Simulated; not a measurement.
# NiTe2 (1T (CdI2) bulk type): optical response by level, part 2 of 2

Aim: the dielectric function of NiTe2 (1T (CdI2) bulk type) in the independent-particle picture, and how it depends on the functional. The runs, in order: optics with PBE on 6×6×4; optics with r2SCAN on 6×6×4.

Plane waves, PAW; no local fields, no excitons; no spin polarisation; no spin-orbit coupling unless a run is so named. Earlier steps stand in the parts before.

## Step 3: Optics, r2SCAN

Contents of input.yaml:

```yaml
crystal:
  lattice:
    - [3.8441491735, 0.0, 0.0]
    - [-1.9220745867, 3.3291308402, 0.0]
    - [0.0, 0.0, 5.3128833838]
  atoms:
    - { symbol: Ni, position: [0.0, 0.0, 0.0] }
    - { symbol: Te, position: [0.3333333333, 0.6666666667, 0.2452616589] }
    - { symbol: Te, position: [0.6666666667, 0.3333333333, 0.7547383411] }
kpoints:
  mp_grid: { grid: [6, 6, 4] }
hamiltonian:
  xc: r2scan
scf:
  occupations: { method: fermi_dirac, width: 0.02 }
output:
  optics:
    e_range: [0, 12]
    de: 0.05
    sigma: 0.1
    bands: { spectra_wanted_up_to: 12 }
```

Started as:

```
> dft run input.yaml --threads 4 --pin off --max-ram 3686MiB --backend cpu --events-out ev --progress --plain --runs-dir out
```

The log of the run:

```text
Warning: RAYON_NUM_THREADS=4 ignored (pool sized by the plan → 4); use --threads N
Engine: dft, aarch64-unknown-linux-gnu
Pseudopotentials: kind: paw
Pseudopotential: Ni, paw, valence charge 18, recommended cutoff 500 eV (meta_gga), Ni.paw
Pseudopotential: Te, paw, valence charge 16, recommended cutoff 500 eV (meta_gga), Te.paw
Functional definition: r2SCAN
  parameter k0 = 0.174
  parameter k1 = 0.065
  parameter a1 = 4.9479
  exchange = r2scan_x(k0 = k0, k1 = k1, a1 = a1)
  correlation = r2scan_c
Crystal: 3 atoms, lattice volume = 67.993 Å³
Basis set: ecut = 500 eV, 1681 PW (Γ), exchange–correlation on 120×120×160 points (64 copies of the dense FFT grid, shifted against one another)
Bands: 30, of which v1, the nominal top of the filled ones, is band 25 counted from 1 (24 counted from 0)
Symmetry: 12 space group operations
Space group: P-3m1 (ITA 164), of the structure as read, at distance tolerance 4.1e-5 Å
k-points: 24 of 144
Non-local potential: Ni, projectors of the file, l = 0: 3, l = 1: 2, l = 2: 3, l = 3: 1
Non-local potential: Te, projectors of the file, l = 0: 2, l = 1: 2, l = 2: 2, l = 3: 2
PAW form: soft (Blöchl's): semilocal exchange-correlation on the pseudo side does not see the compensation charge
PAW frozen core: Ni, regenerated for the run's functional (the file was generated under x = pbe(κ = 0.804, μ = 0.2195149727645171), c = pbe(β = 0.06672455060314922))
PAW frozen core: Te, regenerated for the run's functional (the file was generated under x = pbe(κ = 0.804, μ = 0.2195149727645171), c = pbe(β = 0.06672455060314922))
PAW one-centre angular grid: Ni, 590 points (default); XC on 160 Gauss nodes
PAW one-centre angular grid: Te, 590 points (default); XC on 160 Gauss nodes
Initial density: superposition of atomic densities (neutral atoms: chi_scale 0, normalization atom), corrected by the library's trained network
Initial wavefunctions: pseudopotential atomic-orbital guess
Functional: x = r2scan, c = r2scan; τ floored in thin density (d = 2e-4 eV/Å³)
SCF iter   1: F=—  HF=-19835.527463 eV  |F-HF|=—  |Δ(HF+E_count)|=         —  Δρ=1.37e-2  dr2=1.02e-1  dr2_τ=4.55e-2  ethr=1.77e-3  ⟨swp⟩=7.0  Hψ=3205  notcnv=0
preconditioner: auto → LDOS  [insulator: Δε(μ)=0.186 eV  Ē_g=8.826 eV  σ=0.020 eV  W_gap=0.56  n_scr=22 (ndim 8)  ℏωp=21.1 eV  f_vac=0.014  D(μ)=3.62/eV (n_scr^D=34)  ε∞_Penn≈6.7  β→1.0]
SCF iter   2: F=—  HF=-19835.613668 eV  |F-HF|=—  |Δ(HF+E_count)|=   8.62e-2  Δρ=1.03e-2  dr2=6.32e-2  dr2_τ=3.46e-4  ethr=2.05e-4  ⟨swp⟩=2.5  Hψ=1259  notcnv=0  defer=15
SCF iter   3: F=—  HF=-19835.610735 eV  |F-HF|=—  |Δ(HF+E_count)|=   2.93e-3  Δρ=3.00e-3  dr2=7.17e-3  dr2_τ=1.84e-4  ethr=1.26e-4  ⟨swp⟩=2.8  Hψ=1042  notcnv=0  defer=15
SCF iter   4: F=—  HF=-19835.610498 eV  |F-HF|=—  |Δ(HF+E_count)|=   2.37e-4  Δρ=3.33e-3  dr2=6.61e-3  dr2_τ=4.29e-5  ethr=1.43e-5  ⟨swp⟩=2.0  Hψ=1336  notcnv=0  defer=15
SCF iter   5: F=—  HF=-19835.609930 eV  |F-HF|=—  |Δ(HF+E_count)|=   5.68e-4  Δρ=1.24e-3  dr2=7.93e-4  dr2_τ=5.66e-6  ethr=1.32e-5  ⟨swp⟩=2.1  Hψ=952  notcnv=0  defer=15
SCF iter   6: F=—  HF=-19835.609905 eV  |F-HF|=—  |Δ(HF+E_count)|=   2.46e-5  Δρ=1.05e-4  dr2=5.15e-6  dr2_τ=1.85e-7  ethr=1.59e-6  ⟨swp⟩=2.0  Hψ=856  notcnv=0  defer=15
SCF iter   7: F=—  HF=-19835.609911 eV  |F-HF|=—  |Δ(HF+E_count)|=   5.32e-6  Δρ=8.25e-5  dr2=3.05e-6  dr2_τ=2.63e-8  ethr=1.03e-8  ⟨swp⟩=2.0  Hψ=1300  notcnv=0  defer=15
SCF iter   8: F=—  HF=-19835.609904 eV  |F-HF|=—  |Δ(HF+E_count)|=   6.70e-6  Δρ=3.46e-5  dr2=6.14e-7  dr2_τ=9.45e-9  ethr=6.09e-9  ⟨swp⟩=3.0  Hψ=1317  notcnv=0  defer=15
SCF iter   9: F=—  HF=-19835.609904 eV  |F-HF|=—  |Δ(HF+E_count)|=   1.27e-7  Δρ=1.25e-5  dr2=1.11e-7  dr2_τ=1.07e-9  ethr=1.23e-9  ⟨swp⟩=2.7  Hψ=1149  notcnv=0  defer=15
SCF iter  10: F=—  HF=-19835.609904 eV  |F-HF|=—  |Δ(HF+E_count)|=   2.96e-8  Δρ=2.05e-6  dr2=2.61e-9  dr2_τ=2.55e-11  ethr=2.22e-10  ⟨swp⟩=2.0  Hψ=940  notcnv=0  defer=15
SCF iter  11: F=—  HF=-19835.609904 eV  |F-HF|=—  |Δ(HF+E_count)|=   2.18e-9  Δρ=7.95e-7  dr2=3.25e-10  dr2_τ=1.65e-12  ethr=5.23e-12  ⟨swp⟩=2.0  Hψ=968  notcnv=0  defer=15
SCF iter  12: F=—  HF=-19835.609904 eV  |F-HF|=—  |Δ(HF+E_count)|=  5.82e-11  Δρ=1.93e-7  dr2=1.71e-11  dr2_τ=1.73e-13  ethr=1.00e-12  ⟨swp⟩=1.7  Hψ=785  notcnv=0  defer=15
SCF iter  13: F=-19835.609904 eV  HF=-19835.609904 eV  |F-HF|=0.00e0  |Δ(HF+E_count)|=  1.46e-11  Δρ=3.11e-8  dr2=6.39e-13  dr2_τ=1.38e-14  ethr=1.00e-12  ⟨swp⟩=5.8  Hψ=2286  notcnv=0
SCF 1 converged in 13 iterations: F = -19835.609904 eV  dr2 = 6.39e-13
NSCF: frozen V_eff on 24 k-points
Optics k sum: 0 of 24 k-points
[...]
output.optics: what the bands over the 48 summed would add to eps1, eps2 and the energy-loss function is held between a lower and an upper bound (8 Lanczos steps). eps1, eps2 and their loss function (loss_summed_bands) are given on every row as the summed bands alone make them. Along an axis, on a row where the two bounds hold the loss function to about 1 % of the greater of itself and 0.5 % of |1/eps|, its cell (loss_completed) is given, with the completed eps1 and eps2 that it is formed of (a cell that is left empty reads nan in the table and null in the record). The two bounds hold it so along every axis on all 240 rows up to 12.000 eV. The run works to bound the rows up to 12.000 eV and no higher ones: a peak of the loss function over that energy may be left empty with no warning. To have the run work for it, set output.optics.bands.spectra_wanted_up_to to a higher energy. perfect_screening_sum, loss_f_sum_n_eff and, beside carriers, perfect_screening_limit are those of loss_summed_bands: over the bounded function the two sums would run over rows that are not all bounded, and lack what the bands left out lay past the top of the energy grid. Bounded is said of the bands left out alone, which are those that the basis at basis.ecutwfc holds: it says nothing of that cutoff, of the k-point mesh, of what the sum inside its cells errs by (eps2_relative_error), of the factors of all_electron_strengths, nor of how far the SCF is converged. The bands left out are taken at the k-points, and what their mean over the points' cells stands off that by is in neither bound: the run's estimate of it, which the test of a row counts in, is 0.03 % of |eps| at the most among the values given; where the mean stood off by over 0.5 % the points' spread read 0.1 to 3 times that
SCF converged after 13 iterations
Free energy (F): -19835.609904 eV
Harris-Foulkes:  -19835.609904 eV  (|F-HF|=0.00e0)
Internal energy: -19835.605528 eV  (E = F + TS)
E sigma→0 (E₀):  -19835.607716 eV
Entropy (-TS):   -0.004376 eV (-1.459 meV/atom)
Fermi energy:    12.361939 eV
--- Per-component energies (eV) ---
  E_band       = -864.266003
  E_kinetic    = 645.542328
  E_local      = -7091.851216  (includes V_loc(G=0)·N_el)
  E_nonlocal   = 22.374926
  E_hartree    = 3613.783641
  E_xc         = -309.563468
  E_vxc        = -340.883981  (∫ρ·V_xc dr)
  E_paw        = -11020.353376  (= ΣΔE_a)
  E_vpaw       = -1349.226009  (= ΣTr[D̂ρ^β])
  E_aug_tail   = 0.000169  (compensation charges beyond the density's cutoff)
  E_vtau       = 22.210575  (kinetic-family band-sum trace: ∫τ·v_τ [+ j·A + Jᵃ·Aᵃ] dr)
  E_ewald      = -5695.808174
  E_core_change = 0.269642  (= ΣΔE_core)
  E_smearing   = -0.004376  (= −TS)
  E_closure    = -0.000000  (closes the sum)
  Σ components = -19835.609904   (vs F -19835.609904, Δ=0.00e0)
--- Band table (eV; the first three rows and the last of 24) ---
  k-point 0: bands = ["-94.9822", "-53.9328", "-53.9328", "-53.8767", "-25.9217", "-25.9217", "-25.9169", "-25.9143", "-25.8984", "-25.8984", "-25.8814", "-25.8814", "-25.8785", "-25.8785", "-2.1328", "1.4136", "5.8741", "8.4179", "8.4179", "9.8825", "9.8825", "10.3561", "12.4974", "12.4974", "13.2931", "13.2931", "14.6416", "16.4165", "18.4271", "19.0531"]
  k-point 1: bands = ["-94.9822", "-53.9328", "-53.9328", "-53.8767", "-25.9190", "-25.9190", "-25.9166", "-25.9145", "-25.9028", "-25.9028", "-25.8820", "-25.8820", "-25.8763", "-25.8763", "-1.8575", "0.5768", "7.1579", "8.4685", "8.4685", "9.8740", "9.8740", "10.3757", "12.1925", "12.1925", "13.2638", "13.6776", "13.6776", "16.7511", "18.4559", "18.4559"]
  k-point 2: bands = ["-94.9822", "-53.9328", "-53.9328", "-53.8767", "-25.9162", "-25.9148", "-25.9120", "-25.9120", "-25.9113", "-25.9113", "-25.8818", "-25.8818", "-25.8749", "-25.8749", "-1.3581", "-0.3331", "8.5217", "8.5217", "8.8197", "9.8661", "9.8661", "10.4954", "11.4168", "11.9801", "11.9801", "13.9858", "13.9858", "17.3401", "17.9995", "17.9995"]
  k-point 23: bands = ["-94.9821", "-53.9334", "-53.9334", "-53.8766", "-25.9216", "-25.9216", "-25.9145", "-25.9084", "-25.9006", "-25.9006", "-25.8781", "-25.8759", "-25.8759", "-25.8739", "0.7245", "0.7245", "6.5731", "6.5731", "6.7543", "8.2806", "9.6529", "9.6529", "9.9848", "10.2847", "10.2847", "14.4150", "14.4150", "19.5492", "19.5492", "19.8541"]
```

It took 2.7 min on 4 threads of Arm Neoverse V1, shared host; peak memory 1 GiB.

From the head of optics.tsv:

```
# eps2_relative_error = 0.0021
# drude_weight_relative_error = 0.0102
# drude_damping_ev = 0e0
# drude_plasma_energy_squared_ev2(xx yy zz xy xz yz) = 24.780880 24.780880 23.493836 -0.000000 -0.000000 0.000000
# drude_plasma_energy_ev(xx yy zz) = 4.978040 4.978040 4.847044
# f_sum_n_eff(xx yy zz) = 22.786069 22.786069 22.416349 of n_electrons = 50.000000
# n_bands = 48
# n_bands_set_by = photon_energy
# valid_up_to_ev = 19.599025
```

The dielectric function from optics.tsv (yy equals xx), one row in 6 (narrow peaks fall between the rows):

```csv
E (eV),ε₂ xx,ε₂ zz,ε₁ xx,ε₁ zz
0.05,30.79,27.35,-9771.40,-9282.50
0.35,69.42,46.06,-138.58,-147.13
0.65,51.84,36.86,-37.68,-26.27
0.95,44.48,31.72,-12.07,-10.88
1.25,40.25,29.51,-17.33,3.48
1.55,28.48,33.51,-15.73,0.29
1.85,23.03,31.59,-13.72,-7.06
2.15,14.41,21.34,-14.47,-13.07
2.45,9.26,12.45,-9.36,-9.32
2.75,7.67,9.70,-5.92,-4.25
3.05,6.72,9.53,-3.47,0.23
3.35,7.42,16.09,-3.14,-3.83
3.65,5.84,9.70,-2.17,-5.95
3.95,6.03,8.94,-0.63,-2.77
4.25,6.18,9.33,-1.34,-4.36
4.55,4.63,7.06,-0.56,-4.97
4.85,5.21,5.27,0.69,-3.86
5.15,5.56,5.08,0.63,-3.29
5.45,5.74,3.44,0.82,-2.95
5.75,5.80,2.85,0.11,-1.07
6.05,5.05,3.84,0.62,-0.41
6.35,5.94,4.27,1.18,-0.48
6.65,6.77,4.02,0.16,-0.89
6.95,5.85,3.73,-1.01,-0.74
7.25,5.42,3.60,-1.08,-0.31
7.55,4.53,3.45,-1.04,-0.27
7.85,4.34,3.66,-0.47,0.36
8.15,4.67,4.48,-0.16,-0.05
8.45,5.27,4.28,-0.45,-0.39
8.75,5.23,4.06,-1.41,-0.91
9.05,4.59,3.69,-2.02,-0.80
9.35,3.67,3.87,-1.81,-0.99
9.65,3.68,3.72,-1.50,-1.25
9.95,3.68,3.19,-1.79,-1.68
10.25,3.35,2.83,-2.02,-1.40
10.55,2.88,2.68,-2.15,-1.41
10.85,2.38,2.42,-2.04,-1.38
11.15,2.06,2.23,-1.77,-1.26
11.45,1.94,2.13,-1.58,-1.18
11.75,1.81,2.01,-1.48,-1.22
```

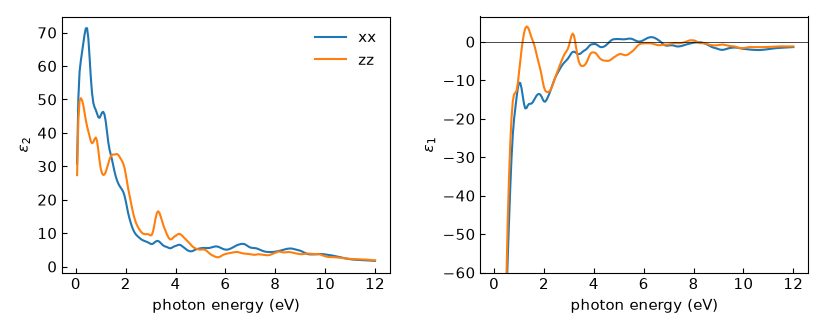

Imaginary (left) and real part (right) of the dielectric function. The free carriers drive ε₁ far below the frame at low energy.

Tallest peaks of ε₂ (mean of the periodic axes): 62.1 at 0.40 eV, 40.0 at 1.05 eV, 10.6 at 3.30 eV. The bands are partly filled, so the low end hangs on the mesh and the damping.

## Step 4: Comparison

```
 level   mesh  tallest peak of ε₂     time
   PBE  6×6×4     80.0 at 0.40 eV  2.4 min
r2SCAN  6×6×4     62.1 at 0.40 eV  2.7 min
```

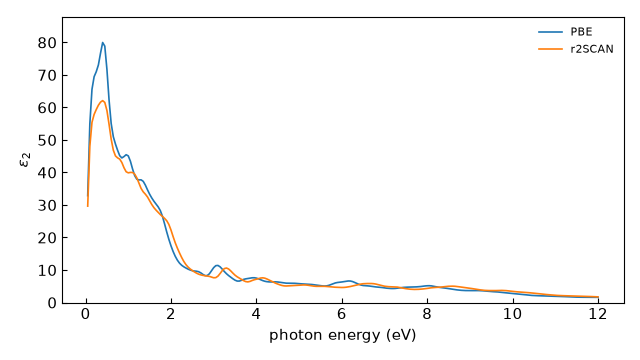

ε₂ by level, mean of the periodic axes.

## Step 5: Outcome

What follows sums up all 2 parts.

| quantity | value |
| --- | --- |
| tallest peak of ε₂, PBE | 80.0 at 0.40 eV |
| tallest peak of ε₂, r2SCAN | 62.1 at 0.40 eV |

What this shows: The bands overlap (by 1.3 to 1.4 eV on the mesh), so no ε∞ is quoted there; free carriers add a Drude term, which without damping shows in ε₁ alone. For such bands the peaks and the Drude weight on a 6×6×4 mesh aren't converged.
